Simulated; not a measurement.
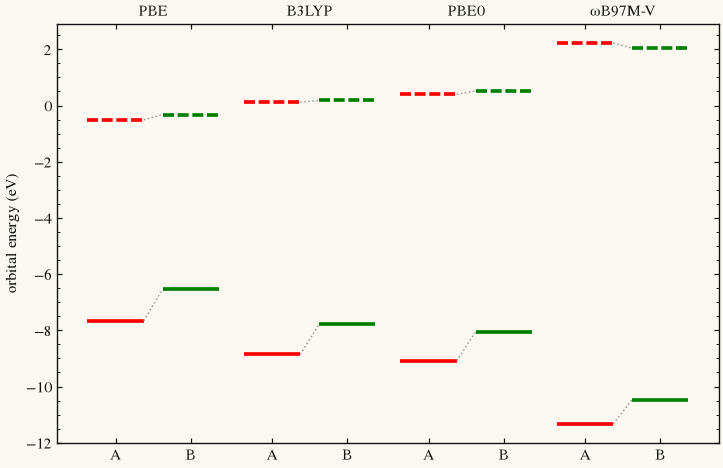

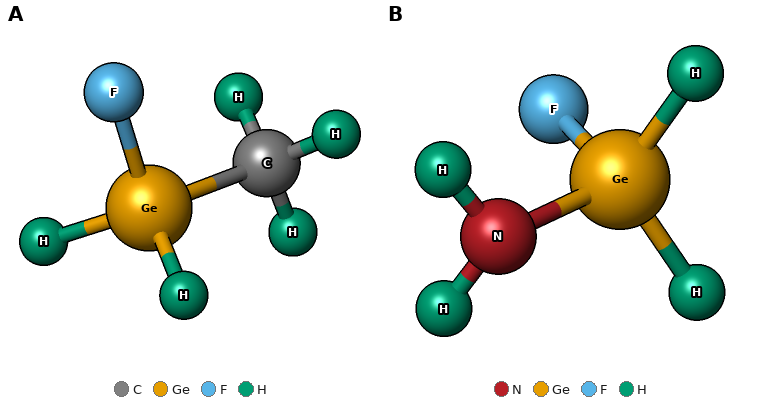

One change: A, CH₅FGe (SMILES [CH3][GeH2][F]), becomes B, GeNH₄F (SMILES [NH2][GeH2][F]). CH₃ on Ge is replaced by NH₂. HOMO (solid) and LUMO (dashed) computed in def2-TZVPP at PBE0-D4/def2-TZVP geometries, both minima by their frequencies, gas phase. Empty levels above zero depend strongly on the basis.

> What does the change do to HOMO and LUMO?

PBE: the HOMO rises by 1.12 eV, the LUMO rises by 0.18 eV, and the separation goes from 7.15 to 6.21 eV. B3LYP: the HOMO rises by 1.07 eV, the LUMO rises by 0.06 eV, and the separation goes from 8.98 to 7.97 eV. PBE0: the HOMO rises by 1.03 eV, the LUMO rises by 0.12 eV, and the separation goes from 9.48 to 8.57 eV. ωB97M-V: the HOMO rises by 0.86 eV, the LUMO falls by 0.18 eV, and the separation goes from 13.55 to 12.51 eV.

> Do the functionals agree on the effect?

Not on every direction; the HOMO shift lies between 0.86 and 1.12 eV and the LUMO shift between −0.18 and 0.18 eV, while the separations themselves differ by up to 6.4 eV between functionals.
